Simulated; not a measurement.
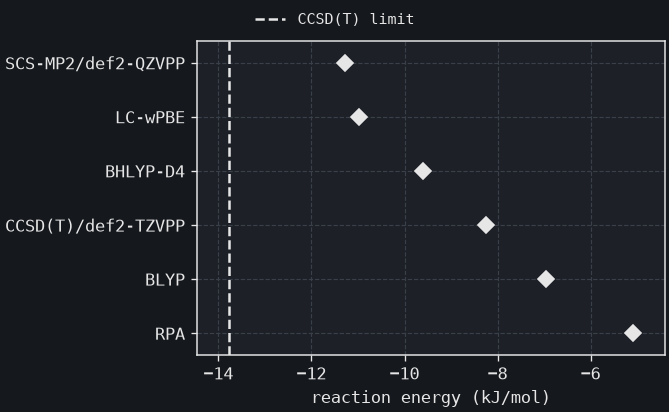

Electronic reaction energy of CH₆O₂Si (OC[SiH2]O) + HCl (Cl) → CH₅ClOSi (OC[SiH2]Cl) + H₂O (O) (SMILES in brackets) at several levels (functionals in def2-TZVPP unless a basis is named), isolated molecules at PBE0-D4 triple-zeta geometries, minima by their frequencies, no zero-point or thermal terms. The line is frozen-core CCSD(T) at the basis limit (MP2 extrapolated from triple and quadruple zeta, plus CCSD(T) less MP2 in a smaller set). RPA holds a correlation term that converges slowly with the basis, so part of the distance to the limit is basis error. No dispersion term is added to LC-wPBE and BLYP. The distance of SCS-MP2/def2-QZVPP and CCSD(T)/def2-TZVPP to the limit includes basis error. The limit lies 5.5 kJ/mol from CCSD(T)/def2-TZVPP, so the line itself is uncertain by a part of that.

### Which level comes closest to the line (CCSD(T) limit), and which misses most?

Closest SCS-MP2/def2-QZVPP (−11.3 kJ/mol), against −13.8 kJ/mol; farthest RPA (−5.1 kJ/mol).

### Give the values.

```
             level  kJ/mol  less CCSD(T) limit
SCS-MP2/def2-QZVPP   −11.3                 2.5
           LC-wPBE   −11.0                 2.8
          BHLYP-D4    −9.6                 4.2
CCSD(T)/def2-TZVPP    −8.2                 5.5
              BLYP    −7.0                 6.8
               RPA    −5.1                 8.7
     CCSD(T) limit   −13.8                 0.0
```

Note: one conformer of each flexible molecule.
